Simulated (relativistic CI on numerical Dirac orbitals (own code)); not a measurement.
## Relativistic CI calculation for V³⁺

V³⁺. Computed at this level: Dirac-Coulomb-Breit CI, KLI orbitals optimised for each configuration, model QED (radiative potential, 1s self-energy scaled to tabulated hydrogen-like ionisation energies), valence Slater integrals scaled by 0.7, multiplet model of core-to-valence dipole absorption in a parametric crystal field (relativistic CI on numerical Dirac orbitals, in-house).

## Input file
```
atom V  Z=23  charge=3  electrons=20
nucleus A=51  rms_radius_fm=3.6002
hamiltonian dirac-coulomb  breit=on  qed=on  c_scale=1
orbitals kli  potential=per-configuration
slater_scale 0.7
correlation none
mixing on
configurations
  [Ar] 3d2
  [He] 2s2 2p5 3s2 3p6 3d3
end
absorption L2,3 T=300 lorentz=0.4 gauss=0.3
crystal_field Td 10Dq=-6500
```

Hardware: 1 CPU thread, shared host.

The run was one of a batch that the task file lists, launched with:
```bash
python <driver script> task.json out
```

The program writes its results to a structured record and prints no log; tables and figures of this report are taken from that record.

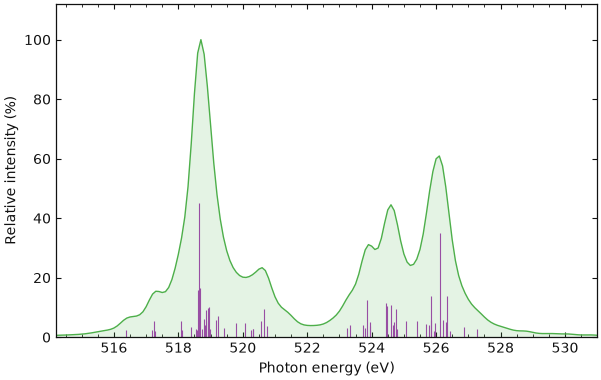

Figure 1. L₂,₃ X-ray absorption of V³⁺, [Ar] 3d², in a field of Td symmetry with 10Dq = −6,500 cm⁻¹. Sticks are the strongest transitions, on a scale of their own. Multiplet model: relativistic Dirac–Coulomb–Breit theory, one configuration a step, Slater integrals scaled by 0.7, 300 K, Voigt broadening (Lorentzian 0.4 eV, Gaussian 0.3 eV full widths), computed with a radial Dirac CI code. The main maxima lie at 518.7 eV (100), 520.6 eV (23), 523.9 eV (31), 524.6 eV (45) and 526.1 eV (61), heights in % of the largest; the centroid is at 522.0 eV. The ground state has S = 1.00.

## Results in brief

- outcome: converged

## Remarks

To bear in mind: free-ion energies, so absolute edge positions are off by a few eV from solids.
